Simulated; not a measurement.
Molecular dynamics of AlH₂ClF₂ (part 1 of 3)

- system: AlH₂ClF₂
- method: RKS BLYP/def2-SVP

It belongs to a series of runs on one base structure; here: dynamics from the highest image of the converged band.

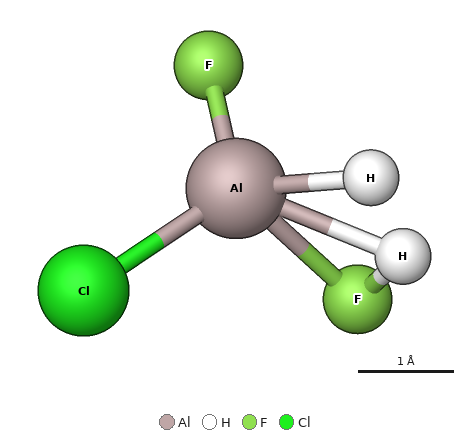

*The starting structure (ball-and-stick view, seen at a tilt). Sticks mark near contacts.*

Bond lengths as drawn: Al–Cl 2.11 Å, Al–F 1.67 to 1.94 Å, Al–H 1.68 to 1.90 Å and F–H 1.06 Å.

**Input**
```yaml
crystal:
  periodic: [false, false, false]
  atoms:
    - { symbol: Al, position_ang: [-0.079069, -0.160056, 0.012358] }
    - { symbol: H, position_ang: [-0.102618, 0.102968, 1.669627] }
    - { symbol: F, position_ang: [1.422828, 0.019091, -0.702628] }
    - { symbol: Cl, position_ang: [-1.82873, 0.258887, -1.080719] }
    - { symbol: F, position_ang: [-0.141, -1.913526, 0.834863] }
    - { symbol: H, position_ang: [-0.130711, -1.182163, 1.6085] }
basis:
  gaussian: { orbitals: def2-SVP }
hamiltonian:
  xc: blyp
md:
  timestep: 0.5
  n_steps: 200
  ensemble: nve
  temperature: 300.0
  initial_velocities: maxwell_boltzmann
  seed: 6211
```

Run on 1 thread of Arm Neoverse N1, 24 GiB of memory available, shared host.

Launched with:
```bash
dft run input.yaml --threads 1 --pin off --max-ram 2048MiB --backend cpu --events-out ev --progress --plain --runs-dir out
```

**Log**
```
Engine: dft, aarch64-unknown-linux-gnu
Functional definition: BLYP
  parameter beta = 0.0042
  parameter a = 0.04918
  parameter b = 0.132
  parameter c = 0.2533
  parameter d = 0.349
  exchange = b88_x(beta = beta)
  correlation = lyp_c(a = a, b = b, c = c, d = d)
800 factors; their error is unknown
mean field evaluation 1: about -24575.3739 eV, gradient 4.7e1 eV
mean field evaluation 2: about -24558.5981 eV, gradient 1.1e2 eV
mean field evaluation 4: about -24578.8471 eV, gradient 6.3e0 eV
mean field evaluation 8: about -24578.9150 eV, gradient 1.5e-1 eV
mean field evaluation 16: about -24578.8651 eV, gradient 6.6e-5 eV
mean field -24578.86512856 eV, -903.2566333214 hartree, gradient 6.6e-5 eV, S^2 0.000000; 0 other end points of the search recorded, 0 dependent functions left out
the calculation of the forces begins
reference -24578.86543599 eV, -903.2566446191 hartree; 25, 25 occupied and 49, 49 virtual orbitals, 800 factors
md step     0: t =     0.00 fs  T =   300.0 K  F+E_penalty+E_count = -24578.86512856 eV  E_kin = 0.155112 eV  conserved = -24578.71001656 eV  (25 SCF iters)
these checks for a lower state are left out or cut short: starts, cluster_reference, orbital_swaps, neighbouring_geometries, increment
800 factors; their error is unknown
mean field -24578.86267509 eV, -903.2565431579 hartree, gradient 9.4e-6 eV, S^2 0.000000; 0 other end points of the search recorded, 0 dependent functions left out
the calculation of the forces begins
reference -24578.86298271 eV, -903.2565544631 hartree; 25, 25 occupied and 49, 49 virtual orbitals, 800 factors
md step     1: t =     0.50 fs  T =   295.3 K  F+E_penalty+E_count = -24578.86267509 eV  E_kin = 0.152690 eV  conserved = -24578.70998537 eV  (30 SCF iters)
[... from here on the SCF iterations and repeated set-up lines of each step are left out, up to the last step ...]
md step     2: t =     1.00 fs  T =   282.3 K  F+E_penalty+E_count = -24578.85587237 eV  E_kin = 0.145941 eV  conserved = -24578.70993129 eV  (30 SCF iters)
md step     3: t =     1.50 fs  T =   262.4 K  F+E_penalty+E_count = -24578.84552321 eV  E_kin = 0.135661 eV  conserved = -24578.70986232 eV  (30 SCF iters)
md step     4: t =     2.00 fs  T =   237.7 K  F+E_penalty+E_count = -24578.83267897 eV  E_kin = 0.122892 eV  conserved = -24578.70978655 eV  (30 SCF iters)
md step     5: t =     2.50 fs  T =   210.4 K  F+E_penalty+E_count = -24578.81851204 eV  E_kin = 0.108801 eV  conserved = -24578.70971100 eV  (30 SCF iters)
md step     6: t =     3.00 fs  T =   182.9 K  F+E_penalty+E_count = -24578.80420080 eV  E_kin = 0.094559 eV  conserved = -24578.70964188 eV  (30 SCF iters)
md step     7: t =     3.50 fs  T =   157.1 K  F+E_penalty+E_count = -24578.79083372 eV  E_kin = 0.081251 eV  conserved = -24578.70958305 eV  (30 SCF iters)
md step     8: t =     4.00 fs  T =   135.0 K  F+E_penalty+E_count = -24578.77934086 eV  E_kin = 0.069804 eV  conserved = -24578.70953719 eV  (30 SCF iters)
md step     9: t =     4.50 fs  T =   117.9 K  F+E_penalty+E_count = -24578.77044823 eV  E_kin = 0.060943 eV  conserved = -24578.70950560 eV  (30 SCF iters)
md step    10: t =     5.00 fs  T =   106.7 K  F+E_penalty+E_count = -24578.76465373 eV  E_kin = 0.055165 eV  conserved = -24578.70948865 eV  (30 SCF iters)
md step    11: t =     5.50 fs  T =   102.0 K  F+E_penalty+E_count = -24578.76221925 eV  E_kin = 0.052733 eV  conserved = -24578.70948607 eV  (30 SCF iters)
md step    12: t =     6.00 fs  T =   103.8 K  F+E_penalty+E_count = -24578.76317442 eV  E_kin = 0.053677 eV  conserved = -24578.70949717 eV  (30 SCF iters)
md step    13: t =     6.50 fs  T =   111.8 K  F+E_penalty+E_count = -24578.76732856 eV  E_kin = 0.057808 eV  conserved = -24578.70952093 eV  (30 SCF iters)
md step    14: t =     7.00 fs  T =   125.2 K  F+E_penalty+E_count = -24578.77428895 eV  E_kin = 0.064733 eV  conserved = -24578.70955608 eV  (30 SCF iters)
md step    15: t =     7.50 fs  T =   142.9 K  F+E_penalty+E_count = -24578.78348475 eV  E_kin = 0.073884 eV  conserved = -24578.70960097 eV  (30 SCF iters)
md step    16: t =     8.00 fs  T =   163.5 K  F+E_penalty+E_count = -24578.79419784 eV  E_kin = 0.084544 eV  conserved = -24578.70965343 eV  (26 SCF iters)
md step    17: t =     8.50 fs  T =   185.5 K  F+E_penalty+E_count = -24578.80560196 eV  E_kin = 0.095891 eV  conserved = -24578.70971070 eV  (30 SCF iters)
md step    18: t =     9.00 fs  T =   207.0 K  F+E_penalty+E_count = -24578.81681200 eV  E_kin = 0.107042 eV  conserved = -24578.70976977 eV  (30 SCF iters)
md step    19: t =     9.50 fs  T =   226.5 K  F+E_penalty+E_count = -24578.82694231 eV  E_kin = 0.117117 eV  conserved = -24578.70982581 eV  (29 SCF iters)
md step    20: t =    10.00 fs  T =   242.3 K  F+E_penalty+E_count = -24578.83517803 eV  E_kin = 0.125304 eV  conserved = -24578.70987416 eV  (29 SCF iters)
md step    21: t =    10.50 fs  T =   253.3 K  F+E_penalty+E_count = -24578.84085091 eV  E_kin = 0.130941 eV  conserved = -24578.70991031 eV  (29 SCF iters)
md step    22: t =    11.00 fs  T =   258.4 K  F+E_penalty+E_count = -24578.84351678 eV  E_kin = 0.133587 eV  conserved = -24578.70992963 eV  (30 SCF iters)
md step    23: t =    11.50 fs  T =   257.4 K  F+E_penalty+E_count = -24578.84302849 eV  E_kin = 0.133100 eV  conserved = -24578.70992821 eV  (30 SCF iters)
md step    24: t =    12.00 fs  T =   250.8 K  F+E_penalty+E_count = -24578.83959652 eV  E_kin = 0.129693 eV  conserved = -24578.70990302 eV  (30 SCF iters)
md step    25: t =    12.50 fs  T =   239.8 K  F+E_penalty+E_count = -24578.83383223 eV  E_kin = 0.123980 eV  conserved = -24578.70985232 eV  (29 SCF iters)
md step    26: t =    13.00 fs  T =   226.3 K  F+E_penalty+E_count = -24578.82676905 eV  E_kin = 0.116994 eV  conserved = -24578.70977530 eV  (29 SCF iters)
md step    27: t =    13.50 fs  T =   213.1 K  F+E_penalty+E_count = -24578.81985774 eV  E_kin = 0.110184 eV  conserved = -24578.70967408 eV  (28 SCF iters)
md step    28: t =    14.00 fs  T =   203.8 K  F+E_penalty+E_count = -24578.81491247 eV  E_kin = 0.105356 eV  conserved = -24578.70955617 eV  (28 SCF iters)
md step    29: t =    14.50 fs  T =   202.2 K  F+E_penalty+E_count = -24578.81396488 eV  E_kin = 0.104526 eV  conserved = -24578.70943862 eV  (28 SCF iters)
md step    30: t =    15.00 fs  T =   212.0 K  F+E_penalty+E_count = -24578.81897295 eV  E_kin = 0.109623 eV  conserved = -24578.70934972 eV  (28 SCF iters)
md step    31: t =    15.50 fs  T =   236.1 K  F+E_penalty+E_count = -24578.83137253 eV  E_kin = 0.122049 eV  conserved = -24578.70932334 eV  (28 SCF iters)
md step    32: t =    16.00 fs  T =   275.0 K  F+E_penalty+E_count = -24578.85156625 eV  E_kin = 0.142182 eV  conserved = -24578.70938440 eV  (28 SCF iters)
md step    33: t =    16.50 fs  T =   326.9 K  F+E_penalty+E_count = -24578.87856815 eV  E_kin = 0.169036 eV  conserved = -24578.70953184 eV  (29 SCF iters)
md step    34: t =    17.00 fs  T =   387.4 K  F+E_penalty+E_count = -24578.91004577 eV  E_kin = 0.200314 eV  conserved = -24578.70973212 eV  (26 SCF iters)
md step    35: t =    17.50 fs  T =   450.5 K  F+E_penalty+E_count = -24578.94284391 eV  E_kin = 0.232913 eV  conserved = -24578.70993045 eV  (29 SCF iters)
md step    36: t =    18.00 fs  T =   510.1 K  F+E_penalty+E_count = -24578.97382089 eV  E_kin = 0.263747 eV  conserved = -24578.71007371 eV  (29 SCF iters)
md step    37: t =    18.50 fs  T =   561.9 K  F+E_penalty+E_count = -24579.00066736 eV  E_kin = 0.290539 eV  conserved = -24578.71012860 eV  (28 SCF iters)
md step    38: t =    19.00 fs  T =   604.1 K  F+E_penalty+E_count = -24579.02242993 eV  E_kin = 0.312341 eV  conserved = -24578.71008859 eV  (29 SCF iters)
md step    39: t =    19.50 fs  T =   637.6 K  F+E_penalty+E_count = -24579.03963838 eV  E_kin = 0.329671 eV  conserved = -24578.70996732 eV  (29 SCF iters)
md step    40: t =    20.00 fs  T =   665.9 K  F+E_penalty+E_count = -24579.05411156 eV  E_kin = 0.344322 eV  conserved = -24578.70978992 eV  (28 SCF iters)
md step    41: t =    20.50 fs  T =   694.3 K  F+E_penalty+E_count = -24579.06857682 eV  E_kin = 0.358992 eV  conserved = -24578.70958520 eV  (28 SCF iters)
md step    42: t =    21.00 fs  T =   728.8 K  F+E_penalty+E_count = -24579.08621796 eV  E_kin = 0.376835 eV  conserved = -24578.70938308 eV  (28 SCF iters)
md step    43: t =    21.50 fs  T =   775.5 K  F+E_penalty+E_count = -24579.11019711 eV  E_kin = 0.400980 eV  conserved = -24578.70921686 eV  (27 SCF iters)
md step    44: t =    22.00 fs  T =   839.4 K  F+E_penalty+E_count = -24579.14312702 eV  E_kin = 0.433999 eV  conserved = -24578.70912797 eV  (27 SCF iters)
md step    45: t =    22.50 fs  T =   923.1 K  F+E_penalty+E_count = -24579.18642878 eV  E_kin = 0.477257 eV  conserved = -24578.70917189 eV  (27 SCF iters)
md step    46: t =    23.00 fs  T =  1025.3 K  F+E_penalty+E_count = -24579.23951458 eV  E_kin = 0.530098 eV  conserved = -24578.70941615 eV  (27 SCF iters)
md step    47: t =    23.50 fs  T =  1139.1 K  F+E_penalty+E_count = -24579.29885827 eV  E_kin = 0.588941 eV  conserved = -24578.70991693 eV  (28 SCF iters)
md step    48: t =    24.00 fs  T =  1250.8 K  F+E_penalty+E_count = -24579.35736127 eV  E_kin = 0.646711 eV  conserved = -24578.71065003 eV  (28 SCF iters)
md step    49: t =    24.50 fs  T =  1341.7 K  F+E_penalty+E_count = -24579.40508800 eV  E_kin = 0.693702 eV  conserved = -24578.71138612 eV  (28 SCF iters)
md step    50: t =    25.00 fs  T =  1395.4 K  F+E_penalty+E_count = -24579.43310205 eV  E_kin = 0.721494 eV  conserved = -24578.71160836 eV  (29 SCF iters)
md step    51: t =    25.50 fs  T =  1412.5 K  F+E_penalty+E_count = -24579.44110588 eV  E_kin = 0.730328 eV  conserved = -24578.71077766 eV  (28 SCF iters)
md step    52: t =    26.00 fs  T =  1421.7 K  F+E_penalty+E_count = -24579.44425110 eV  E_kin = 0.735094 eV  conserved = -24578.70915668 eV  (29 SCF iters)
md step    53: t =    26.50 fs  T =  1468.8 K  F+E_penalty+E_count = -24579.46765326 eV  E_kin = 0.759429 eV  conserved = -24578.70822469 eV  (27 SCF iters)
md step    54: t =    27.00 fs  T =  1577.7 K  F+E_penalty+E_count = -24579.52488576 eV  E_kin = 0.815743 eV  conserved = -24578.70914234 eV  (27 SCF iters)
md step    55: t =    27.50 fs  T =  1723.7 K  F+E_penalty+E_count = -24579.60227358 eV  E_kin = 0.891220 eV  conserved = -24578.71105352 eV  (28 SCF iters)
md step    56: t =    28.00 fs  T =  1853.9 K  F+E_penalty+E_count = -24579.67084192 eV  E_kin = 0.958561 eV  conserved = -24578.71228126 eV  (29 SCF iters)
md step    57: t =    28.50 fs  T =  1930.6 K  F+E_penalty+E_count = -24579.71043618 eV  E_kin = 0.998195 eV  conserved = -24578.71224167 eV  (28 SCF iters)
md step    58: t =    29.00 fs  T =  1950.1 K  F+E_penalty+E_count = -24579.71965816 eV  E_kin = 1.008258 eV  conserved = -24578.71139984 eV  (28 SCF iters)
md step    59: t =    29.50 fs  T =  1933.6 K  F+E_penalty+E_count = -24579.71015786 eV  E_kin = 0.999774 eV  conserved = -24578.71038398 eV  (28 SCF iters)
md step    60: t =    30.00 fs  T =  1910.2 K  F+E_penalty+E_count = -24579.69724093 eV  E_kin = 0.987664 eV  conserved = -24578.70957731 eV  (28 SCF iters)
md step    61: t =    30.50 fs  T =  1903.9 K  F+E_penalty+E_count = -24579.69353974 eV  E_kin = 0.984399 eV  conserved = -24578.70914077 eV  (27 SCF iters)
md step    62: t =    31.00 fs  T =  1928.1 K  F+E_penalty+E_count = -24579.70603109 eV  E_kin = 0.996889 eV  conserved = -24578.70914190 eV  (27 SCF iters)
md step    63: t =    31.50 fs  T =  1982.6 K  F+E_penalty+E_count = -24579.73473085 eV  E_kin = 1.025105 eV  conserved = -24578.70962573 eV  (27 SCF iters)
md step    64: t =    32.00 fs  T =  2052.9 K  F+E_penalty+E_count = -24579.77204755 eV  E_kin = 1.061456 eV  conserved = -24578.71059151 eV  (27 SCF iters)
md step    65: t =    32.50 fs  T =  2110.8 K  F+E_penalty+E_count = -24579.80320104 eV  E_kin = 1.091347 eV  conserved = -24578.71185437 eV  (27 SCF iters)
md step    66: t =    33.00 fs  T =  2121.6 K  F+E_penalty+E_count = -24579.80978249 eV  E_kin = 1.096952 eV  conserved = -24578.71283045 eV  (27 SCF iters)
md step    67: t =    33.50 fs  T =  2063.1 K  F+E_penalty+E_count = -24579.77925651 eV  E_kin = 1.066712 eV  conserved = -24578.71254478 eV  (27 SCF iters)
md step    68: t =    34.00 fs  T =  1950.6 K  F+E_penalty+E_count = -24579.71903155 eV  E_kin = 1.008520 eV  conserved = -24578.71051205 eV  (27 SCF iters)
md step    69: t =    34.50 fs  T =  1843.3 K  F+E_penalty+E_count = -24579.66126327 eV  E_kin = 0.953055 eV  conserved = -24578.70820861 eV  (27 SCF iters)
md step    70: t =    35.00 fs  T =  1801.9 K  F+E_penalty+E_count = -24579.63983217 eV  E_kin = 0.931646 eV  conserved = -24578.70818616 eV  (28 SCF iters)
md step    71: t =    35.50 fs  T =  1827.2 K  F+E_penalty+E_count = -24579.65513591 eV  E_kin = 0.944716 eV  conserved = -24578.71042027 eV  (28 SCF iters)
md step    72: t =    36.00 fs  T =  1860.8 K  F+E_penalty+E_count = -24579.67445533 eV  E_kin = 0.962108 eV  conserved = -24578.71234733 eV  (28 SCF iters)
md step    73: t =    36.50 fs  T =  1846.9 K  F+E_penalty+E_count = -24579.66742189 eV  E_kin = 0.954907 eV  conserved = -24578.71251463 eV  (26 SCF iters)
md step    74: t =    37.00 fs  T =  1774.2 K  F+E_penalty+E_count = -24579.62875814 eV  E_kin = 0.917337 eV  conserved = -24578.71142087 eV  (28 SCF iters)
md step    75: t =    37.50 fs  T =  1669.5 K  F+E_penalty+E_count = -24579.57322593 eV  E_kin = 0.863183 eV  conserved = -24578.71004272 eV  (26 SCF iters)
md step    76: t =    38.00 fs  T =  1571.4 K  F+E_penalty+E_count = -24579.52142738 eV  E_kin = 0.812455 eV  conserved = -24578.70897243 eV  (28 SCF iters)
md step    77: t =    38.50 fs  T =  1511.8 K  F+E_penalty+E_count = -24579.49007711 eV  E_kin = 0.781657 eV  conserved = -24578.70842051 eV  (28 SCF iters)
md step    78: t =    39.00 fs  T =  1507.7 K  F+E_penalty+E_count = -24579.48798429 eV  E_kin = 0.779553 eV  conserved = -24578.70843123 eV  (27 SCF iters)
md step    79: t =    39.50 fs  T =  1558.8 K  F+E_penalty+E_count = -24579.51495474 eV  E_kin = 0.805944 eV  conserved = -24578.70901039 eV  (27 SCF iters)
md step    80: t =    40.00 fs  T =  1647.1 K  F+E_penalty+E_count = -24579.56173256 eV  E_kin = 0.851617 eV  conserved = -24578.71011526 eV  (27 SCF iters)
md step    81: t =    40.50 fs  T =  1740.0 K  F+E_penalty+E_count = -24579.61114966 eV  E_kin = 0.899648 eV  conserved = -24578.71150205 eV  (27 SCF iters)
md step    82: t =    41.00 fs  T =  1799.1 K  F+E_penalty+E_count = -24579.64271976 eV  E_kin = 0.930222 eV  conserved = -24578.71249746 eV  (27 SCF iters)
md step    83: t =    41.50 fs  T =  1801.6 K  F+E_penalty+E_count = -24579.64354629 eV  E_kin = 0.931482 eV  conserved = -24578.71206469 eV  (26 SCF iters)
md step    84: t =    42.00 fs  T =  1766.2 K  F+E_penalty+E_count = -24579.62308984 eV  E_kin = 0.913218 eV  conserved = -24578.70987207 eV  (27 SCF iters)
md step    85: t =    42.50 fs  T =  1755.5 K  F+E_penalty+E_count = -24579.61542488 eV  E_kin = 0.907660 eV  conserved = -24578.70776497 eV  (26 SCF iters)
md step    86: t =    43.00 fs  T =  1823.7 K  F+E_penalty+E_count = -24579.65118755 eV  E_kin = 0.942902 eV  conserved = -24578.70828563 eV  (27 SCF iters)
md step    87: t =    43.50 fs  T =  1957.1 K  F+E_penalty+E_count = -24579.72274956 eV  E_kin = 1.011880 eV  conserved = -24578.71086925 eV  (26 SCF iters)
md step    88: t =    44.00 fs  T =  2087.0 K  F+E_penalty+E_count = -24579.79180313 eV  E_kin = 1.079047 eV  conserved = -24578.71275589 eV  (27 SCF iters)
md step    89: t =    44.50 fs  T =  2156.8 K  F+E_penalty+E_count = -24579.82791210 eV  E_kin = 1.115136 eV  conserved = -24578.71277642 eV  (27 SCF iters)
md step    90: t =    45.00 fs  T =  2158.6 K  F+E_penalty+E_count = -24579.82770084 eV  E_kin = 1.116059 eV  conserved = -24578.71164147 eV  (27 SCF iters)
```

The BLYP/def2-SVP dynamics run behind this (6 atoms in its input) took 9.4 min on one thread of Arm Neoverse N1. The machine was shared, so the time is rough. The program was a development build.
